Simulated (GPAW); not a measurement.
**Property calculation, with input and output: SiH3 (charge −1)**

System: SiH3, charge −1.
Method: PBE/real-space grid, RKS, scalar-relativistic datasets (GPAW 26.7.0).

The run did not end well. The geometry comes from this level: PBE0-D4/def2-TZVPD.

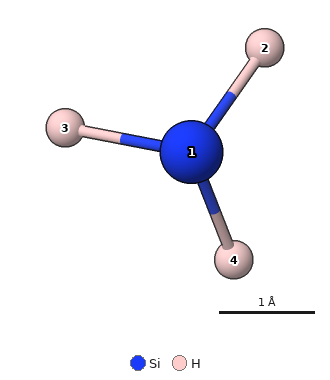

Fig. 1: The structure (ball-and-stick view, seen at a tilt; atoms are numbered from 1 in the order of the input).

Input file (molecule_sp.py):
```python
from ase.io import read
from gpaw import GPAW

# Atomic positions
atoms = read("molecule.xyz")
atoms.center(vacuum=5.0)

# DFT calculator
gpaw_calc = GPAW(mode="fd",
                 xc="PBE",
                 maxiter=64,
                 h=0.2,
                 mixer={"name": "pulay", "beta": 0.02, "nmaxold": 3, "weight": 50.0},
                 charge=-1,
                 txt="-")
atoms.calc = gpaw_calc

energy = atoms.get_potential_energy()
print(f"Energy = {energy:.5f} eV")
forces = atoms.get_forces()
print("Forces (eV/Ang)")
for symbol, f in zip(atoms.symbols, forces):
    print(f'{symbol:2} {f[0]:9.4f} {f[1]:9.4f} {f[2]:9.4f}')
homo, lumo = gpaw_calc.get_homo_lumo()
print(f"HOMO: {homo:.3f} eV")
print(f"LUMO = {lumo:.3f} eV")
print(f"Gap: {lumo - homo:.3f} eV")
```

File molecule.xyz:
```
4

Si     0.539700    -0.050700    -0.300900
H      0.426600     0.622300     1.085900
H     -0.298500    -1.283700     0.106800
H     -0.667800     0.712200    -0.891800
```

Hardware: 1 thread of AMD EPYC (Zen 3), 189 GiB of memory available, shared host.

Run as:
```bash
python3 molecule_sp.py
```

What the program printed:
```
__  _  _
 | _ |_)|_||  |
 |__||  | ||/\| - 26.7.0

units:  Angstrom and eV
cores:  1
OpenMP: False

Versions:
  Python: 3.12.14
  ASE:    3.29.0
  Numpy:  2.5.5
  Scipy:  1.18.1
  Libxc:  7.0.0

Input parameters:
  mode=FD(),
  charge=-1,
  h=0.2,
  maxiter=64,
  mixer=Pulay(name='pulay', nmaxold=3, beta=0.02, weight=50.0, sigma=0.015, g_ss=None),
  xc=XC(name='PBE')

Diagonalizing LCAO Hamiltonian
Converting LCAO to fd mode
        .---------------------------.
       /|                           |
      / |                           |
     /  |                           |
    /   |                           |
   /    |                           |
  /     |                           |
 *      |                           |
 |      |                           |
 |      |           H               |
 |      |                           |
 |      |           Si              |
 |      |        HH                 |
 |      |                           |
 |      |                           |
 |      .---------------------------.
 |     /                           /
 |    /                           /
 |   /                           /
 |  /                           /
 | /                           /
 |/                           /
 *---------------------------*

Atoms  # Å, Bohr magnetons
|   | symbol |        x |        y |        z |    initial magnetic moments |
|---|--------|----------|----------|----------|-----------------------------|
| 0 |     Si | 6.207500 | 6.233000 | 5.590900 | ( 0.0000,  0.0000,  0.0000) |
| 1 |      H | 6.094400 | 6.906000 | 6.977700 | ( 0.0000,  0.0000,  0.0000) |
| 2 |      H | 5.369300 | 5.000000 | 5.998600 | ( 0.0000,  0.0000,  0.0000) |
| 3 |      H | 5.000000 | 6.995900 | 5.000000 | ( 0.0000,  0.0000,  0.0000) |

Unit cell  # Å
| periodic |         x |         y |         z |   lengths |    angles |
|----------|-----------|-----------|-----------|-----------|-----------|
|       no | 11.207500 |  0.000000 |  0.000000 | 11.207500 | 90.000000 |
|       no |  0.000000 | 11.995900 |  0.000000 | 11.995900 | 90.000000 |
|       no |  0.000000 |  0.000000 | 11.977700 | 11.977700 | 90.000000 |

Number of symmetries: 1
Symmetry operations  # r_c * U_cc + t_c -> r_c
|   | kind |            matrix            |
|---|------|------------------------------|
| 0 |  E   |  1, 0, 0,  0, 1, 0,  0, 0, 1 |

BZ-sampling:
  Number of BZ points: 1
  Number of IBZ points: 1

  Monkhorst-Pack size: [1, 1, 1]
  Monkhorst-Pack shift: [0, 0, 0]

K-points  # in reciprocal-cell coordinates
|   |                                coordinates |     weight |
|---|--------------------------------------------|------------|
| 0 | (  0.00000000,   0.00000000,   0.00000000) | 1.00000000 |

Uniform wave function grid shape: (np.int64(55), np.int64(59), np.int64(59))
Spin-components: 1 (collinear spins)
Bands:           7
Projectors:      14
Spin-degeneracy: 2
Datatype:        float64

  Storage: CPU
  Wave functions: 10_721_480 bytes (10_721_480 per core)

Parallelization:
  kpt:    1
  domain: 1
  band:   1

Density:
  Valence electrons: 7.0
  Components: 1
  Grid points: [56 60 60]
  Charge: -1.0  # |e|

Potential:
  Grid points: [56 60 60]

species:
  Si:
    name:    Silicon
    Z:       14.0
    valence: 4
    core:    10
    charge:  0.0  # [|e|]
    file:    Si.PBE.gz
    compensation charges:
      type: gauss
      rc: 0.33  # [Å]
      lmax: 2
    cutoffs:
      filter: 1.86  # [Å]
      core: 2.06  # [Å]
    projectors
    | kind |    occ | energy [eV] | rcut [Å] |
    |------|--------|-------------|----------|
    |   3s |  2.000 |     -10.812 |    1.058 |
    |   3p |  2.000 |      -4.081 |    1.058 |
    |    s |        |      16.399 |    1.058 |
    |    p |        |      23.130 |    1.058 |
    |    d |        |       0.000 |    1.058 |

    Using partial waves for Si as LCAO basis

  H:
    name:    Hydrogen
    Z:       1.0
    valence: 1
    core:    0
    charge:  0.0  # [|e|]
    file:    H.PBE.gz
    compensation charges:
      type: gauss
      rc: 0.15  # [Å]
      lmax: 2
    cutoffs:
      filter: 0.85  # [Å]
      core: 0.53  # [Å]
    projectors
    | kind |    occ | energy [eV] | rcut [Å] |
    |------|--------|-------------|----------|
    |   1s |  1.000 |      -6.494 |    0.476 |
    |    s |        |      20.717 |    0.476 |
    |    p |        |       0.000 |    0.476 |

    Using partial waves for H as LCAO basis

Reference energy: -7923.814737  # eV

eigensolver:
  PPCG
  Converge bands: occupied
  niter=2

density mixing:
  Pulay-Mixer
  Linear mixing parameters: 0.02
  Old densities: 3
  Fourier metric: weight=50.0, sigma=0.015

occupation numbers:
  # Zero width

FastPoissonSolver using
    Stencil: 6*3+1=19 point O(h^6) finite-difference Laplacian
    FFT axes: []
    FST axes: [np.int64(0), np.int64(1), np.int64(2)]

xc functional:
  name: PBE with 2 nearest neighbor stencil
interpolation: tri-quintic # 5. degree polynomial

Initialization done in: 7.747 s

convergence criteria:
- Maximum [total energy] change in last 3 cyles: 0.0005 eV / valence electron
- Maximum integral of absolute [dens]ity change: 0.0001 electrons / valence electron
- Maximum integral of absolute [eigenst]ate change: 4e-08 eV^2 / valence electron
maximum number of iterations: 64

SCF iterations
|iter     |     time |      energy | eigst |  dens |
|---------|----------|-------------|-------|-------|
|iter:   1| 00:00:08 |  -15.235110 | +0.84 |       |
|iter:   2| 00:00:11 |  -15.265177 | -0.21 | -0.71 |
|iter:   3| 00:00:14 |  -15.156850 | -0.23 | -0.71 |
|iter:   4| 00:00:16 |  -15.125465 | -0.01 | -0.89 |
|iter:   5| 00:00:19 |  -15.120205 | -1.14 | -1.31 |
|iter:   6| 00:00:21 |  -15.123053 | -0.96 | -1.28 |
|iter:   7| 00:00:23 |  -15.118413 | -1.12 | -1.65 |
|iter:   8| 00:00:26 |  -15.118570 | -2.44 | -1.96 |
|iter:   9| 00:00:29 |  -15.118603c| -3.24 | -1.97 |
|iter:  10| 00:00:32 |  -15.118775c| -2.93 | -2.02 |
|iter:  11| 00:00:34 |  -15.118712c| -2.55 | -2.11 |
|iter:  12| 00:00:36 |  -15.118668c| -3.41 | -2.32 |
|iter:  13| 00:00:39 |  -15.118657c| -3.76 | -2.32 |
|iter:  14| 00:00:41 |  -15.118628c| -3.77 | -2.32 |
|iter:  15| 00:00:43 |  -15.118613c| -4.40 | -2.33 |
|iter:  16| 00:00:46 |  -15.118595c| -3.94 | -2.33 |
|iter:  17| 00:00:49 |  -15.118553c| -4.30 | -2.33 |
|iter:  18| 00:00:51 |  -15.118537c| -4.56 | -2.36 |
|iter:  19| 00:00:54 |  -15.118519c| -4.76 | -2.36 |
|iter:  20| 00:00:56 |  -15.118520c| -4.72 | -2.36 |
|iter:  21| 00:00:59 |  -15.118535c| -4.76 | -2.38 |
|iter:  22| 00:01:02 |  -15.118539c| -4.84 | -2.44 |
|iter:  23| 00:01:04 |  -15.118535c| -4.87 | -2.46 |
|iter:  24| 00:01:07 |  -15.118528c| -4.32 | -2.48 |
|iter:  25| 00:01:10 |  -15.118518c| -5.20 | -2.50 |
|iter:  26| 00:01:12 |  -15.118505c| -4.88 | -2.52 |
|iter:  27| 00:01:14 |  -15.118501c| -4.71 | -2.51 |
|iter:  28| 00:01:16 |  -15.118502c| -4.76 | -2.52 |
|iter:  29| 00:01:20 |  -15.118508c| -5.35 | -2.54 |
|iter:  30| 00:01:22 |  -15.118509c| -5.01 | -2.58 |
|iter:  31| 00:01:24 |  -15.118504c| -5.39 | -2.60 |
|iter:  32| 00:01:26 |  -15.118501c| -4.88 | -2.64 |
|iter:  33| 00:01:29 |  -15.118489c| -5.04 | -2.66 |
|iter:  34| 00:01:31 |  -15.118486c| -5.46 | -2.68 |
|iter:  35| 00:01:33 |  -15.118480c| -4.74 | -2.68 |
|iter:  36| 00:01:36 |  -15.118478c| -5.61 | -2.87 |
|iter:  37| 00:01:38 |  -15.118474c| -5.62 | -2.87 |
|iter:  38| 00:01:41 |  -15.118471c| -5.74 | -2.89 |
|iter:  39| 00:01:43 |  -15.118467c| -5.61 | -3.01 |
|iter:  40| 00:01:45 |  -15.118467c| -5.59 | -3.16 |
|iter:  41| 00:01:48 |  -15.118467c| -5.56 | -3.24 |
|iter:  42| 00:01:50 |  -15.118461c| -6.19 | -3.25 |
|iter:  43| 00:01:52 |  -15.118459c| -5.98 | -3.35 |
|iter:  44| 00:01:54 |  -15.118459c| -5.97 | -3.33 |
|iter:  45| 00:01:56 |  -15.118459c| -6.65 | -3.34 |
|iter:  46| 00:01:59 |  -15.118456c| -6.12 | -3.34 |
|iter:  47| 00:02:01 |  -15.118455c| -6.15 | -3.36 |
|iter:  48| 00:02:03 |  -15.118455c| -7.04 | -3.37 |
|iter:  49| 00:02:06 |  -15.118456c| -6.10 | -3.38 |
|iter:  50| 00:02:08 |  -15.118456c| -6.29 | -3.57 |
|iter:  51| 00:02:11 |  -15.118456c| -7.15 | -3.61 |
|iter:  52| 00:02:13 |  -15.118455c| -6.75 | -3.62 |
|iter:  53| 00:02:15 |  -15.118457c| -6.87 | -3.62 |
|iter:  54| 00:02:17 |  -15.118458c| -5.98 | -3.85 |
```

Outcome:

```csv
quantity,value
outcome,stopped at the time limit
wall time,2.4 min
peak memory,0.41 GiB
```

What went wrong:

Some settings of this run were drawn to be unusual or wrong (mixer set to pulay; beta set to 0.02; nmaxold set to 3; weight set to 50.0). The run was cut off by its time limit, so the output is incomplete.
